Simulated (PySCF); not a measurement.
**C$_{4}$H$_{11}$OPSi$_{2}$: density, localisation and related maps**

```csv
atom,x (Å),y (Å),z (Å)
C,4.4945,-1.2004,-0.2605
C,3.4580,-0.9335,0.2884
Si,1.8524,-0.5156,1.1089
Si,0.4588,0.3438,-0.5267
P,-0.3732,-1.0097,-2.1324
O,-0.7724,0.8237,0.4208
C,-2.0681,1.1910,0.0392
C,-3.0446,0.8723,1.1594
H,5.4036,-1.4344,-0.7373
H,1.3814,-1.7684,1.7275
H,2.1742,0.4207,2.1943
H,0.9632,1.4822,-1.3259
H,0.8624,-1.4448,-2.5669
H,-0.5349,-2.1122,-1.3102
H,-2.3472,0.6503,-0.8753
H,-2.0761,2.2648,-0.1829
H,-2.7638,1.4125,2.0601
H,-3.0271,-0.1935,1.3735
H,-4.0508,1.1605,0.8682
```

Geometry: GFN2-xTB.

All numbers below come from PBE0/pcSseg-1, SCF density, gas phase, non-relativistic in PySCF.

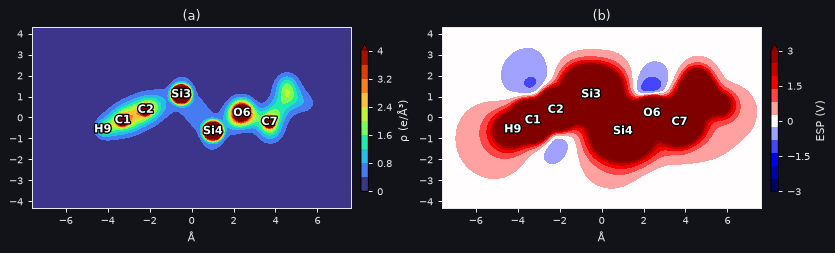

Figure 1. (a) total electron density; (b) molecular electrostatic potential on the plane of atoms C2, Si3 and Si4.

> Interpret the plot.

- Atoms in the plane: C, Si, O and H.
- C–C (1.20 Å): ρ is about 2.8 e/Å³ halfway.
- C–O (1.40 Å): ρ is about 2.1 e/Å³ halfway, with its minimum of 1.7 e/Å³ about 0.5 Å from C.
- Si–O (1.63 Å): ρ at the midpoint is about 1.2 e/Å³.
- C–Si (1.85 Å): the density is about 0.91 e/Å³ at the midpoint.
- Si–Si (2.31 Å): ρ at the midpoint is about 0.69 e/Å³.
- In this plane, outside the dense part of the molecule, the potential is most negative (−1.4 V) near O6.

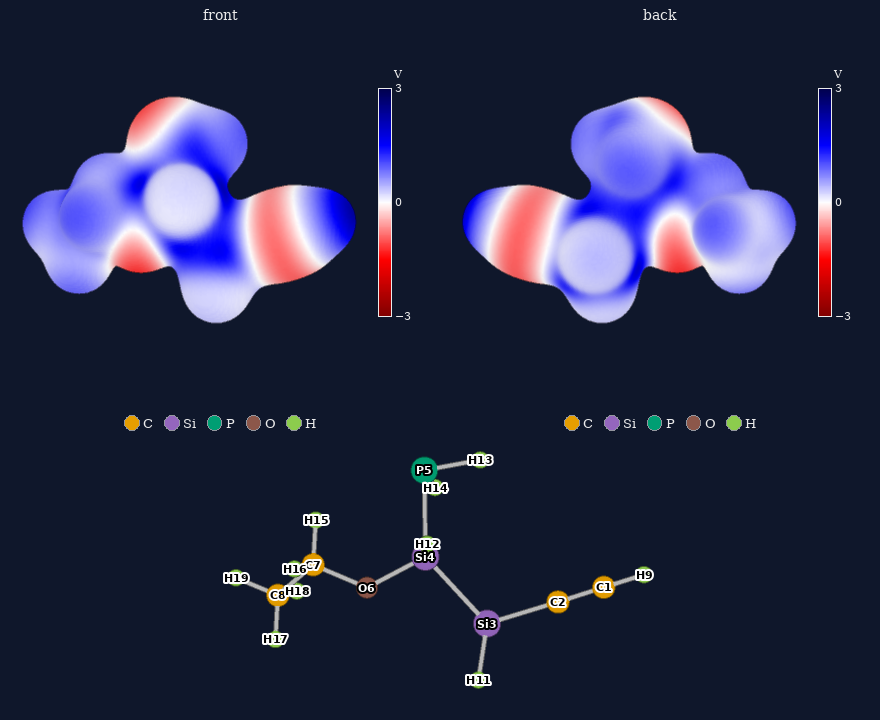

Figure 2. The molecular electrostatic potential painted on the density surface at 0.004 e/bohr³, seen from the front and from behind; the colour scale runs from red (negative) to blue (positive). The bare structure is drawn below in the same view.

> Which sites attract a positive test charge, and which a negative one?

A positive charge is drawn to the negative regions and a negative charge to the positive ones. The most negative region (about −1.2 V) lies over O6, the most positive (about +2.1 V) over H9. O6 is a likely acceptor of a hydrogen bond.

Cost: the PBE0/pcSseg-1 NMR shielding run behind this (19 atoms in its input) took 50 s (wall time) on one thread of Arm Neoverse V2, with a peak memory of 0.94 GiB. The host was shared with other jobs, which can slow a run.
